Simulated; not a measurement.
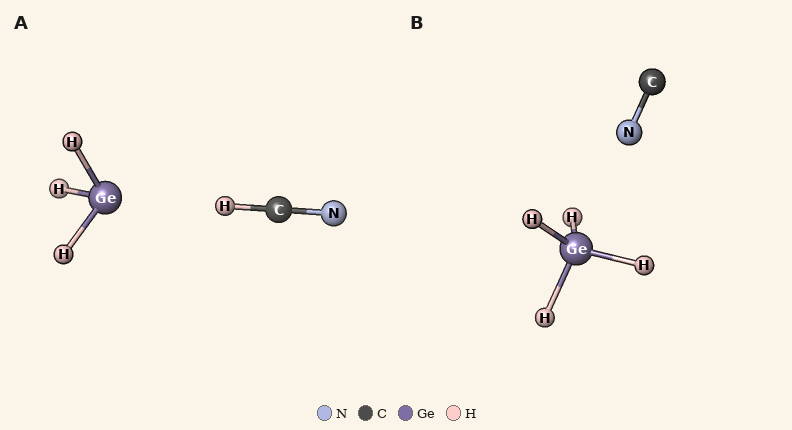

2 stationary structures of one formula. Charge −1, singlet. Geometries: PBE0-D4/def2-TZVPD. Electronic energies: RHF-CCSD(T) (frozen core)/def2-TZVPPD, without zero-point energy. No frequency run is at hand to confirm each as a minimum. Each is one conformer, not always the lowest.

Question: Rank them by energy, lowest first.

Answer: B is lowest; A lies 18.0 kJ/mol above it.

Give E(B) − E(A) in kJ/mol at these levels too: PBE0-D4/def2-TZVPD; PBE0-D4/def2-TZVPPD; ωB97M-V/def2-TZVPPD; r2SCAN-D4/def2-TZVPPD; PBE-D4/def2-TZVPPD; RHF-CCSD(T) (frozen core)/def2-TZVPPD; B3LYP-D4/def2-TZVPPD.

```
                                level  E(B) − E(A) (kJ/mol)
                   PBE0-D4/def2-TZVPD                  −1.0
                  PBE0-D4/def2-TZVPPD                  −0.4
                  ωB97M-V/def2-TZVPPD                 −17.8
                r2SCAN-D4/def2-TZVPPD                  −4.0
                   PBE-D4/def2-TZVPPD                 +10.4
RHF-CCSD(T) (frozen core)/def2-TZVPPD                 −18.0
                 B3LYP-D4/def2-TZVPPD                  −2.9
```

Run times: 14 timed runs behind this (inputs of 7 atoms) took 1.6 to 72 s of wall time each (median 3.5 s), on 2 threads of Arm Neoverse V2. For example: PBE-D4/def2-TZVPPD (2 runs), 1.6 to 1.8 s each; CCSD(T)/def2-TZVPPD (2 runs), 71 to 72 s each. The times give a sense of scale, and aren't a controlled comparison. The hosts were shared with other jobs. The program was a development build.
